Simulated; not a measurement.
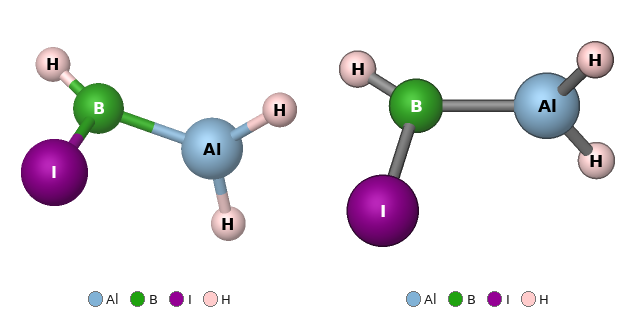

Both panels show the same species.

What is the molecular formula?

Answer. AlBH₃I, 6 atoms: 1 aluminium, 1 boron, 3 hydrogen and 1 iodine.

Count the bonded pairs by element.

Answer. 2 Al–H, 1 Al–B, 1 B–I, 1 B–H. Sticks follow a distance rule.

What is the point group of this geometry?

Answer. Cs.

More results for the same structure follow; atom numbers are the same in all pictures, views and colours differ. The computed structure is the end point of a PBE0-D4/def2-TZVP optimisation. No frequency run is at hand to confirm it as a minimum.

### Geometry

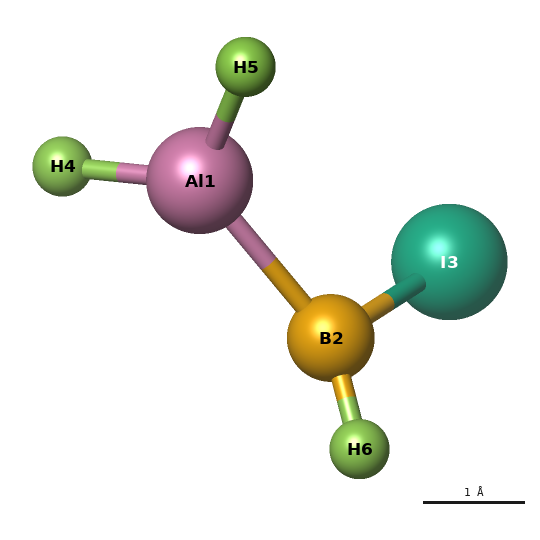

Atoms carry their numbers in the input. No frequency run is at hand to confirm it as a minimum.

List the bonds and their lengths.

```tsv
bond	length (Å)
Al1–B2	2.097
Al1–H4	1.589
Al1–H5	1.589
B2–I3	2.144
B2–H6	1.191
```

### Dipole moment

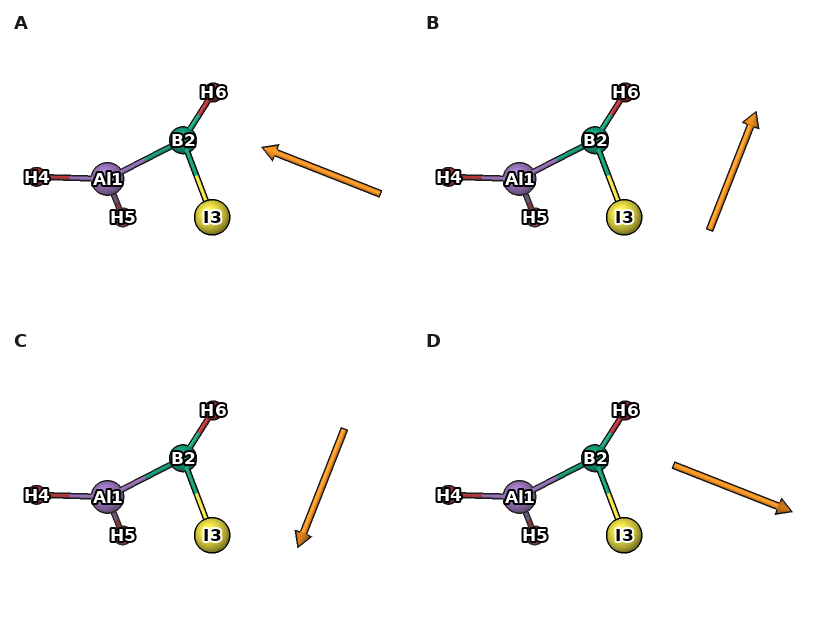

The same molecule four times, each with an arrow. No frequency run is at hand to confirm it as a minimum. Properties computed with RKS PBE0-D4/def2-TZVP, core potentials on I.

Which arrow points along the dipole moment, from the negative to the positive end?

Answer. B. The dipole moment is 0.80 D; it points from the side of H4, H5 to the side of H6 (the outermost atoms at the two ends).

### Electronic properties

No frequency run is at hand to confirm it as a minimum. Level of theory: RKS PBE0-D4/def2-TZVPP, core potentials on I.

Give the HOMO energy (Kohn–Sham orbital) at this level.

Answer. −7.13 eV.

Give the LUMO energy (Kohn–Sham orbital) at this level.

Answer. −2.54 eV.

### Charges

The questions are on Mulliken charges. No frequency run is at hand to confirm it as a minimum. Properties computed with RKS PBE0-D4/def2-TZVP, core potentials on I.

Which atom carries the highest charge (most positive or least negative)?

Answer. Al1 (0.24 e).

And the lowest?

Answer. B2 (−0.11 e).

Give the Mulliken charges atom by atom.

| atom | value (e) |
| --- | --- |
| Al1 | 0.24 |
| B2 | −0.11 |
| I3 | −0.02 |
| H4 | −0.09 |
| H5 | −0.09 |
| H6 | 0.07 |

Mulliken values depend strongly on the basis set and can even reverse the polarity of a bond.

Wall-clock times with 6 atoms in the input: PBE0-D4/def2-TZVPP, 1.7 s; PBE0-D4/def2-TZVP, 8.5 s. They ran on 2 threads of Intel Xeon 6975P-C. Launch command: `dft run in.yaml --threads 2 --pin off --events-out ev --progress --plain --max-ram 4352MiB`. Each time covers all that its run computed. The hosts were shared, so the times are rough. The program was a development build.
